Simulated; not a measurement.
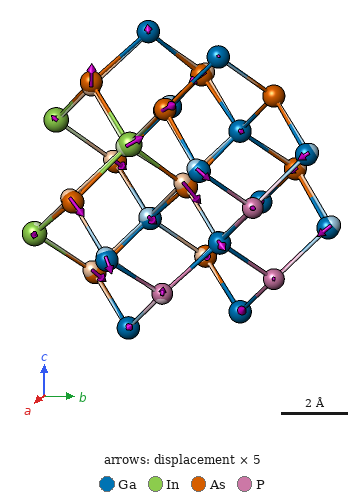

This is a relaxation of solid Ga26In6As26P6 (a generated structure). The starting structure is drawn faded, the final one solid; purple arrows show the displacements, magnified 5 times.

A ball-and-stick model of the atoms within 5.0 Å of the atom that moves most (axes of the cell of the calculation (origin shifted)), seen slightly off an axis.

Level of theory: DFT, PBEsol, PAW, plane waves. (plane-wave cutoff 420 eV; k-point mesh 1 × 1 × 1; mesh shifted by (0.25, 0.25, 0.25); no spin polarisation; cell relaxed at fixed shape; force threshold 0.03 eV/Å; at most 80 steps)

Q: Describe the change and its energy.

A: Over 4 geometry steps the energy falls by 2.526 eV per cell of the calculation. The largest force component goes from 1.7 to 0.017 eV/Å. Pressure: 0.58 GPa at the start and −0.01 GPa at the end. The atom that moves furthest relative to the cell is an As atom (0.19 Å roughly along [−1 1 −2]). Largest moves by element: As 0.19 Å, P 0.18 Å, In 0.13 Å, Ga 0.12 Å. Cell: a = b = c 11.403 → 11.393 Å (−0.1 %). Volume −0.3 %. Near-neighbour distances that change, for instance: As–In 2.432 → 2.608 Å, As–In 2.440 → 2.593 Å, As–In 2.430 → 2.578 Å, As–In 2.478 → 2.602 Å. Bond angles that change, for instance: Ga–As–In 111.8° → 104.4°, As–Ga–P 111.1° → 104.9°, As–In–As 111.6° → 106.0°. The space group stays P1 (No. 1).

Timing: the run behind this (64 atoms in its input) took 33 s of wall time on one NVIDIA H100 GPU, with 4 threads of AMD EPYC 7R13. The command was `dft run in.yaml --threads 4 --pin off --max-ram 61750MiB --runs-dir r --events-out ev --progress --plain --backend cuda --devices 0, --max-vram 37GiB`. The host was shared, so the time is rough. The program was a development build.
